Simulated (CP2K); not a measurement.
# CH3BCl (SMILES C[B]Cl) at U-revPBE-D3(BJ)/TZV2P-MOLOPT-PBE-GTH (core potential)

What is the vertical ionisation energy of CH3BCl at U-revPBE-D3(BJ)/TZV2P-MOLOPT-PBE-GTH (core potential)? 

Program for the calculation: CP2K 2026.2.

1 further run of the same task is left out (set aside as unsound or not needed).

### Step 1. The system as given

CH3BCl: 6 atoms, total charge 0, spin state doublet. As SMILES, `C[B]Cl`. The shape is that of a PBE0-D4/def2-TZVP optimisation.

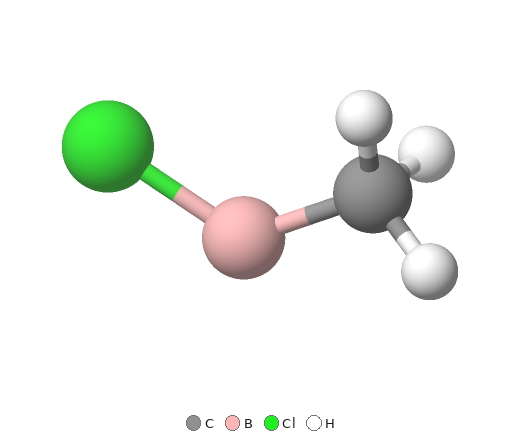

Viewed from a chosen angle; carbon grey, boron pink, chlorine green, hydrogen white.

### Step 2. A single-point energy at U-revPBE-D3(BJ)/TZV2P-MOLOPT-PBE-GTH (core potential)

Input file molecule.inp:

```
&GLOBAL
    PROJECT molecule
    RUN_TYPE ENERGY
    PRINT_LEVEL MEDIUM
&END GLOBAL

&FORCE_EVAL
    METHOD QS
    &DFT
        BASIS_SET_FILE_NAME BASIS_MOLOPT_UZH
        POTENTIAL_FILE_NAME POTENTIAL_UZH
        MULTIPLICITY 2
        LSD T
        ! Quickstep
        &QS
            METHOD GPW
            EPS_DEFAULT 1.0E-10
        &END QS
        &MGRID
            CUTOFF 400
            REL_CUTOFF 50
            NGRIDS 4
        &END MGRID
        ! no periodic images
        &POISSON
            PERIODIC NONE
            POISSON_SOLVER MULTIPOLE
        &END POISSON
        ! SCF settings
        &SCF
            SCF_GUESS ATOMIC
            EPS_SCF 1.0E-06
            MAX_SCF 40
            &OT
                MINIMIZER DIIS
                PRECONDITIONER FULL_ALL
            &END OT
            &OUTER_SCF
                EPS_SCF 1.0E-06
                MAX_SCF 6
            &END OUTER_SCF
        &END SCF
        &XC
            &XC_FUNCTIONAL
                &PBE
                    PARAMETRIZATION REVPBE
                &END PBE
            &END XC_FUNCTIONAL
            &VDW_POTENTIAL
                POTENTIAL_TYPE PAIR_POTENTIAL
                &PAIR_POTENTIAL
                    TYPE DFTD3(BJ)
                    PARAMETER_FILE_NAME dftd3.dat
                    REFERENCE_FUNCTIONAL revPBE
                    R_CUTOFF 15
                &END PAIR_POTENTIAL
            &END VDW_POTENTIAL
        &END XC
        ! extra output
        &PRINT
            &MOMENTS
                PERIODIC F
                REFERENCE COM
                MAX_MOMENT 1
            &END MOMENTS
            &MO_CUBES
                NLUMO 3
                NHOMO -1
                WRITE_CUBE F
            &END MO_CUBES
            &HIRSHFELD OFF
            &END HIRSHFELD
        &END PRINT
    &END DFT
    ! structure
    &SUBSYS
        ! vacuum box
        &CELL
            ABC 9.5 9.4 9.6
            PERIODIC NONE
        &END CELL
        &COORD
            C     -0.289900     0.325200    -0.312400
            B      0.195300    -1.059500     0.167700
            Cl     1.467800    -1.355700     1.297800
            H     -1.073500     0.641700     0.390700
            H      0.494200     1.088800    -0.289700
            H     -0.752000     0.295400    -1.300400
        &END COORD
        &TOPOLOGY
            &CENTER_COORDINATES
            &END CENTER_COORDINATES
        &END TOPOLOGY
        &KIND C
            BASIS_SET TZV2P-MOLOPT-PBE-GTH-q4
            POTENTIAL GTH-PBE-q4
        &END KIND
        &KIND B
            BASIS_SET TZV2P-MOLOPT-PBE-GTH-q3
            POTENTIAL GTH-PBE-q3
        &END KIND
        &KIND Cl
            BASIS_SET TZV2P-MOLOPT-PBE-GTH-q7
            POTENTIAL GTH-PBE-q7
        &END KIND
        &KIND H
            BASIS_SET TZV2P-MOLOPT-PBE-GTH-q1
            POTENTIAL GTH-PBE-q1
        &END KIND
    &END SUBSYS
&END FORCE_EVAL
```

The run is started by

```console
OMP_NUM_THREADS=1 cp2k.psmp molecule.inp > molecule.out
```

The program printed:

```text
CP2K| version string:                                       CP2K version 2026.2
 CP2K| Input file name                                              molecule.inp

 GLOBAL| Basis set file name                                    BASIS_MOLOPT_UZH
 GLOBAL| Potential file name                                       POTENTIAL_UZH
 GLOBAL| Coordinate file name                                      __STD_INPUT__
 GLOBAL| Method name                                                        CP2K
 GLOBAL| Project name                                                   molecule
 GLOBAL| Run type                                                         ENERGY
 GLOBAL| FFT library                                                       FFTW3
 GLOBAL| Diagonalization library                                       ScaLAPACK
 GLOBAL| Global print level                                               MEDIUM
 GLOBAL| Total number of message passing processes                             1
 GLOBAL| Number of threads for this process                                    1
 GLOBAL| CPU model name           Intel(R) Xeon(R) Platinum 8223CL CPU @ 3.00GHz

 CELL| Volume [angstrom^3]:                                           857.280000
 CELL| Vector a [angstrom]:       9.500     0.000     0.000   |a| =     9.500000
 CELL| Vector b [angstrom]:       0.000     9.400     0.000   |b| =     9.400000
 CELL| Vector c [angstrom]:       0.000     0.000     9.600   |c| =     9.600000
 CELL| Angle (b,c), alpha [degree]:                                    90.000000
 CELL| Angle (a,c), beta  [degree]:                                    90.000000
 CELL| Angle (a,b), gamma [degree]:                                    90.000000
 CELL| Numerically orthorhombic:                                             YES
 CELL| Periodicity                                                          NONE

 GENERATE|  Preliminary Number of Bonds generated:                             0
 GENERATE|  Achieved consistency in connectivity generation.

 PW_GRID| Information for grid number                                          1
 PW_GRID| Cutoff [a.u.]                                                     34.5
 PW_GRID| spherical cutoff:                                                   NO
 PW_GRID|   Bounds   1              0      49                Points:          50
 PW_GRID|   Bounds   2              0      49                Points:          50
 PW_GRID|   Bounds   3              0      49                Points:          50
 PW_GRID| Volume element (a.u.^3)  0.4628E-01     Volume (a.u.^3)      5785.2123
 PW_GRID| Grid span                                                    HALFSPACE

 DFT| Spin unrestricted (spin-polarized) Kohn-Sham calculation               UKS
 DFT| Multiplicity                                                             2
 DFT| Number of spin states                                                    2
 DFT| Charge                                                                   0
 DFT| Self-interaction correction (SIC)                                       NO
 DFT| Cutoffs: density                                              1.000000E-10
 DFT|          gradient                                             1.000000E-10
 DFT|          tau                                                  1.000000E-10
 DFT|          cutoff_smoothing_range                               0.000000E+00
 DFT| XC density smoothing                                                  NONE
 DFT| XC derivatives                                                          PW

 FUNCTIONAL| PBE:

 vdW POTENTIAL|                                                   Pair Potential
 vdW POTENTIAL|          DFT-D3 (Version 3.1)
 vdW POTENTIAL|          Potential Form: S. Grimme et al, JCP 132: 154104 (2010)
 vdW POTENTIAL|          BJ Damping: S. Grimme et al, JCC 32: 1456 (2011)
 vdW POTENTIAL|          Cutoff Radius [Bohr]:                             28.35
 vdW POTENTIAL|          s6 Scaling Factor:                               1.0000
 vdW POTENTIAL|          a1 Damping Factor:                               0.5238
 vdW POTENTIAL|          s8 Scaling Factor:                               2.3550
 vdW POTENTIAL|          a2 Damping Factor:                               3.5016
 vdW POTENTIAL|          Cutoff for CN calculation:                   0.1000E-05

 QS| Method:                                                                 GPW
 QS| Density plane wave grid type                        NON-SPHERICAL FULLSPACE
 QS| Number of grid levels:                                                    4
 QS| Density cutoff [a.u.]:                                                200.0
 QS| Multi grid cutoff [a.u.]: 1) grid level                               200.0
 QS|                           2) grid level                                66.7
 QS|                           3) grid level                                22.2
 QS|                           4) grid level                                 7.4
 QS| Grid level progression factor:                                          3.0
 QS| Relative density cutoff [a.u.]:                                        25.0
 QS| Interaction thresholds: eps_pgf_orb:                                1.0E-05
 QS|                         eps_filter_matrix:                          0.0E+00
 QS|                         eps_core_charge:                            1.0E-12
 QS|                         eps_rho_gspace:                             1.0E-10
 QS|                         eps_rho_rspace:                             1.0E-10
 QS|                         eps_gvg_rspace:                             1.0E-05
 QS|                         eps_ppl:                                    1.0E-02
[... 186 lines left out ...]
  Step     Update method      Time    Convergence         Total energy    Change
[... 1 line left out ...]
  Decoupling Energy:                                               0.0026659280
[... 1 line left out ...]
  Decoupling Energy:                                               0.0000977938
[... 1 line left out ...]
  Decoupling Energy:                                               0.0000369590
[... 1 line left out ...]
  Decoupling Energy:                                               0.0000059983
[... 1 line left out ...]
  Decoupling Energy:                                               0.0000271225
[... 1 line left out ...]
  Decoupling Energy:                                               0.0000067545
[... 1 line left out ...]
  Decoupling Energy:                                               0.0000090510
[... 1 line left out ...]
  Decoupling Energy:                                               0.0000082786
[... 1 line left out ...]
  Decoupling Energy:                                               0.0000082543
[... 1 line left out ...]
  Decoupling Energy:                                               0.0000083213
[... 1 line left out ...]
  Decoupling Energy:                                               0.0000083714
[... 1 line left out ...]
  Decoupling Energy:                                               0.0000084193
[... 1 line left out ...]
  Decoupling Energy:                                               0.0000084885
[... 1 line left out ...]
  Decoupling Energy:                                               0.0000084929
[... 1 line left out ...]
  Decoupling Energy:                                               0.0000085252
[... 1 line left out ...]
  Decoupling Energy:                                               0.0000085186
[... 1 line left out ...]
  Decoupling Energy:                                               0.0000085172
[... 1 line left out ...]
  Decoupling Energy:                                               0.0000085190
    18 OT DIIS     0.15E+00    2.9     0.00000154       -25.2910153338 -4.63E-09
  Decoupling Energy:                                               0.0000085184
    19 OT DIIS     0.15E+00    2.9     0.00000076       -25.2910153350 -1.19E-09

  *** SCF run converged in    19 steps ***

  Electronic density on regular grids:        -17.0000000000        0.0000000000
  Core density on regular grids:               16.9999999982       -0.0000000018
  Total charge density on r-space grids:       -0.0000000018
  Total charge density g-space grids:          -0.0000000018

  Overlap energy of the core charge distribution:               0.00000126818378
  Self energy of the core charge distribution:                -57.30670519272790
  Core Hamiltonian energy:                                     15.37904274669402
  Hartree energy:                                              23.44655389220111
  Exchange-correlation energy:                                 -6.80054409896703
  Dispersion energy:                                           -0.00936395036754

  Total energy:                                               -25.29101533498357

  outer SCF iter =    1 RMS gradient =   0.76E-06 energy =        -25.2910153350
  outer SCF loop converged in   1 iterations or   19 steps

  Integrated spin density:                                          1.0000000000
  Integrated absolute spin density:                                 1.0476054550
  Ideal and single determinant S**2 :                    0.750000       0.753060

 !-----------------------------------------------------------------------------!
                     Mulliken Population Analysis

 #  Atom  Element  Kind  Atomic population (alpha,beta) Net charge  Spin moment
       1     C        1         1.997623     1.980249     0.022127     0.017374
       2     B        2         1.823402     0.918988     0.257610     0.904413
       3     Cl       3         3.666989     3.620107    -0.287095     0.046882
       4     H        4         0.499266     0.499999     0.000735    -0.000733
       5     H        4         0.519182     0.482512    -0.001694     0.036671
       6     H        4         0.493538     0.498145     0.008317    -0.004607
 # Total charge and spin        9.000000     8.000000    -0.000000     1.000000

 !-----------------------------------------------------------------------------!

 ELECTRIC/MAGNETIC MOMENTS
  Reference Point [Bohr]             10.12425940      7.48242674     10.39452852
  Charges
    Electronic=    -17.00000000    Core=    17.00000000    Total=    -0.00000000
  Dipoles are based on the traditional operator.
  Dipole moment [Debye]
    X= -0.4269868E+00 Y=  0.1301232E+01 Z= -0.3412048E+00  Total=      1.4113622

  Eigenvalues of the occupied subspace spin            1
 ---------------------------------------------
      -0.78122143     -0.64876843     -0.43794839     -0.37960496
      -0.37544384     -0.34810772     -0.31338960     -0.30114573
      -0.16241944
 Fermi Energy [eV] :   -4.419658

  Eigenvalues of the occupied subspace spin            2
 ---------------------------------------------
      -0.77756415     -0.64570978     -0.42736484     -0.37522202
      -0.37027858     -0.34094633     -0.31214122     -0.29192484
 Fermi Energy [eV] :   -7.943679

  Using OT eigensolver for additional unoccupied orbitals spin            1
  Lowest Eigenvalues of the unoccupied subspace spin            1
 -----------------------------------------------------
 WARNING : did not converge in ot_eigensolver
 number of iterations          299  exceeded maximum
 current gradient / target gradient   5.7243093909845890E-004  /    1.0000000000000001E-005
      -0.08261752      0.05348577      0.06366603

  Using OT eigensolver for additional unoccupied orbitals spin            2
  Lowest Eigenvalues of the unoccupied subspace spin            2
 -----------------------------------------------------
 WARNING : did not converge in ot_eigensolver
 number of iterations          299  exceeded maximum
 current gradient / target gradient   3.0274079546606581E-004  /    1.0000000000000001E-005
      -0.06534882     -0.05560795      0.05963336

 HOMO - LUMO gap [eV] :    2.171521
 HOMO - LUMO gap [eV] :    6.165447

 ENERGY| Total FORCE_EVAL ( QS ) energy [hartree]            -25.291015334983566

 MEMORY| Estimated peak process memory [MiB]                                1017

 -------------------------------------------------------------------------------
 ----                             MULTIGRID INFO                            ----
 -------------------------------------------------------------------------------
 count for grid        1:          37433          cutoff [a.u.]          200.00
 count for grid        2:          35382          cutoff [a.u.]           66.67
 count for grid        3:          19264          cutoff [a.u.]           22.22
 count for grid        4:           6360          cutoff [a.u.]            7.41
 total gridlevel count  :          98439

 -------------------------------------------------------------------------------
 -                                                                             -
 -                                T I M I N G                                  -
 -                                                                             -
 -------------------------------------------------------------------------------
 SUBROUTINE                       CALLS  ASD         SELF TIME        TOTAL TIME
                                MAXIMUM       AVERAGE  MAXIMUM  AVERAGE  MAXIMUM
 CP2K                                 1  1.0    0.180    0.180   61.393   61.393
 qs_energies                          1  2.0    0.000    0.000   60.645   60.645
 scf_env_do_scf                       1  3.0    0.000    0.000   56.198   56.198
 scf_env_do_scf_inner_loop           19  4.0    0.002    0.002   53.325   53.325
 qs_ks_update_qs_env                 20  5.0    0.000    0.000   46.339   46.339
 rebuild_ks_matrix                   19  6.0    0.000    0.000   46.336   46.336
 qs_ks_build_kohn_sham_matrix        19  7.0    0.004    0.004   46.335   46.335
 qs_vxc_create                       19  8.0    0.001    0.001   36.886   36.886
 xc_vxc_pw_create                    19  9.0    0.929    0.929   36.885   36.885
 fft_wrap_pw1pw2                    638 10.3    0.012    0.012   31.920   31.920
 fft_wrap_pw1pw2_200                404 11.9    0.851    0.851   30.741   30.741
 xc_rho_set_and_dset_create          19 10.0    0.780    0.780   21.845   21.845
 xc_pw_derive                       228 11.0    0.003    0.003   20.028   20.028
 fft3d_s                            639 12.3   18.120   18.120   18.151   18.151
 xc_pw_divergence                    38 10.0    0.002    0.002   13.511   13.511
 -------------------------------------------------------------------------------

 -------------------------------------------------------------------------------
```

Wall time 63 s (1 thread of Intel Xeon Platinum 8223CL at 3.00GHz (Skylake/Cascade Lake), shared host); peak memory 0.99 GiB.

(Part 1 of 2 ends here.)
